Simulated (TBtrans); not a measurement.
# Electron transmission: phenylene between two carbon chains

The transmission of phenylene between two carbon chains, at zero bias (PBE in SIESTA and TBtrans, DZP basis). The grey steps count the channels that the perfect lead has open at each energy, the most that could pass. The atoms stand where they were built, without relaxation. Both spins are treated alike.

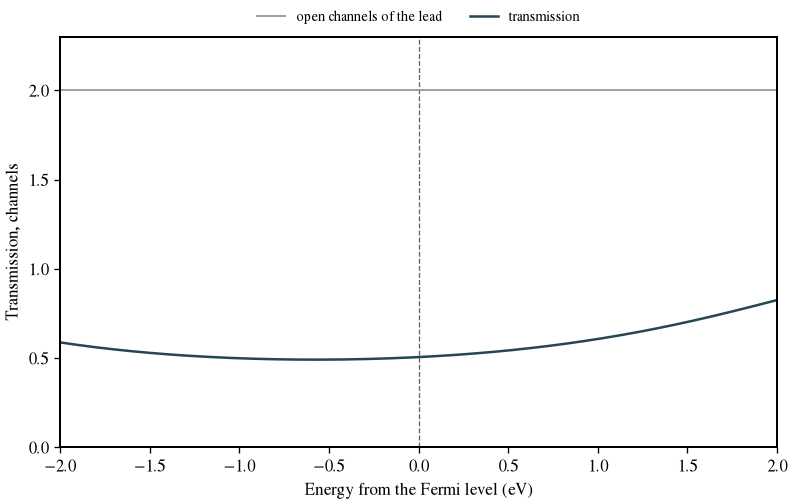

At the Fermi level the lead offers two channels for each spin, of which 0.506 gets through. That makes a conductance of 0.506 G₀ (G₀ = 2e²/h). Within this window the smallest share passes near −0.6 eV: 0.49 of two channels. The leads are straight, evenly spaced chains, which a free chain of such atoms needn't be. Semilocal functionals put molecular levels too close to the Fermi level, which as a rule makes such conductances too large.

Unless a measurement is named, the values are calculated.

Run time: 12 s on 1 thread of AMD EPYC 7R43 (Zen 3), shared host (TBtrans, transmission, PBE, H2C11, 26 atoms, k-mesh 1×1×2, basis DZP, transverse mesh 1×1). The earlier runs whose files it reads are not counted.
